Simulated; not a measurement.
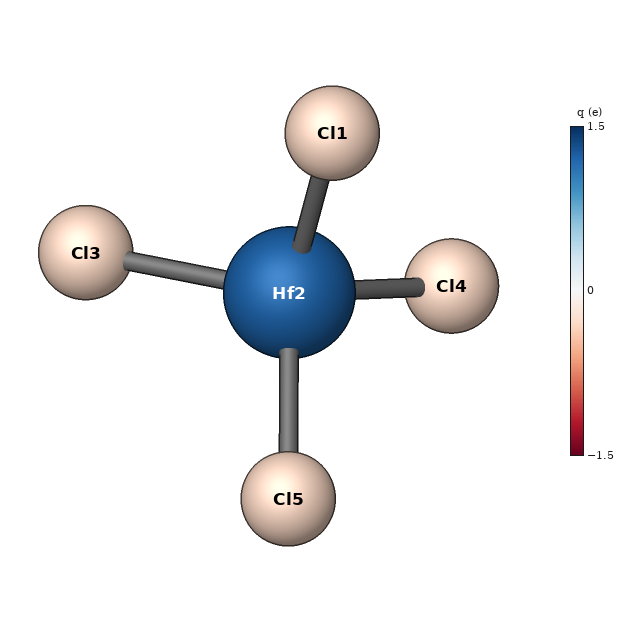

Atoms are coloured by their Mulliken charges. Charge 0, singlet. The computed structure is the end point of a PBE0-D4/def2-TZVP optimisation. No frequency run is at hand to confirm it as a minimum. Method: RKS PBE0-D4/def2-TZVP, core potentials on Hf.

Give the Mulliken charges atom by atom.

| atom | value (e) |
| --- | --- |
| Cl1 | −0.30 |
| Hf2 | 1.21 |
| Cl3 | −0.30 |
| Cl4 | −0.30 |
| Cl5 | −0.30 |

Mulliken values depend strongly on the basis set and can even reverse the polarity of a bond.

The PBE0-D4/def2-TZVP relaxation behind this (5 atoms in its input) took 95 s of wall time on one NVIDIA H100 GPU, with 4 threads (processor not recorded). The GPU was shared, so the time is rough. The program was a development build.
